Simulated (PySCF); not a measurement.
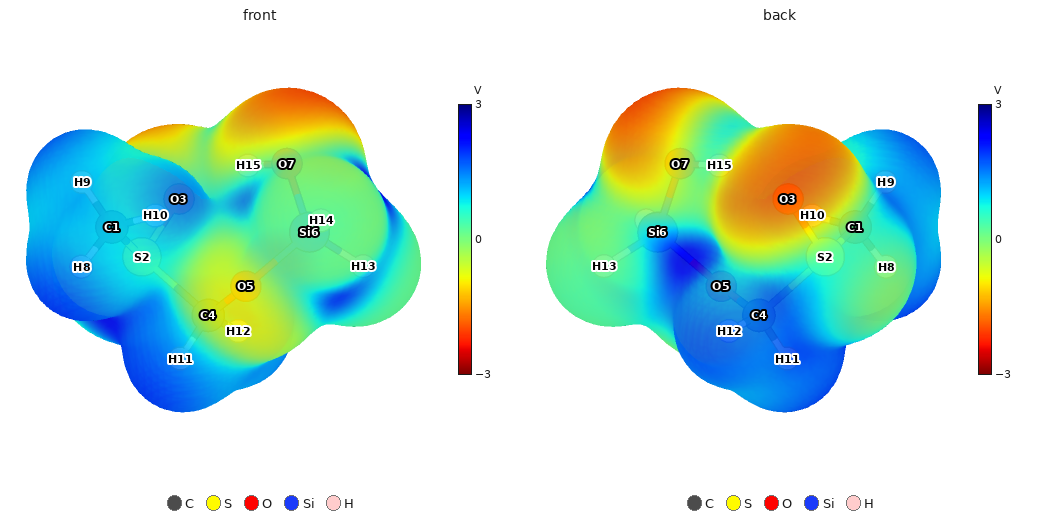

Figure 1: C$_{2}$H$_{8}$O$_{3}$SSi. The molecular electrostatic potential painted on the density surface at 0.004 e/bohr³, seen from the front and from behind; red is negative and blue positive.

Geometry: GFN2-xTB.

Computed with wB97X-D/def2-SVPD, SCF density, gas phase (PySCF).

```yaml
atoms:
  - { symbol: C, position_ang: [1.9288, -0.4948, 0.6105] }
  - { symbol: S, position_ang: [1.2594, -0.2042, -1.0707] }
  - { symbol: O, position_ang: [0.3482, -1.3401, -1.3325] }
  - { symbol: C, position_ang: [0.1578, 1.2424, -0.5755] }
  - { symbol: O, position_ang: [-0.5536, 0.9989, 0.5575] }
  - { symbol: Si, position_ang: [-1.9344, 0.0947, 0.7221] }
  - { symbol: O, position_ang: [-1.7180, -1.4367, 0.2913] }
  - { symbol: H, position_ang: [2.6576, 0.2806, 0.8168] }
  - { symbol: H, position_ang: [2.4010, -1.4713, 0.6125] }
  - { symbol: H, position_ang: [1.1155, -0.4647, 1.3289] }
  - { symbol: H, position_ang: [0.8428, 2.0807, -0.4200] }
  - { symbol: H, position_ang: [-0.4728, 1.4298, -1.4505] }
  - { symbol: H, position_ang: [-2.9761, 0.7198, -0.0887] }
  - { symbol: H, position_ang: [-2.0553, 0.2073, 2.1627] }
  - { symbol: H, position_ang: [-1.0053, -1.6345, -0.3559] }
```

Question: Describe the electrostatic potential map.

Answer: The most negative region (about −1.9 V) lies over O7, the most positive (about +2.3 V) over Si6. O7 is a likely acceptor of a hydrogen bond.

The TDDFT wB97X-D/def2-SVPD run behind this (15 atoms in its input) took 2.3 min on one thread of Intel Xeon at 2.5 GHz, with a peak memory of 0.93 GiB. The host was shared with other jobs.
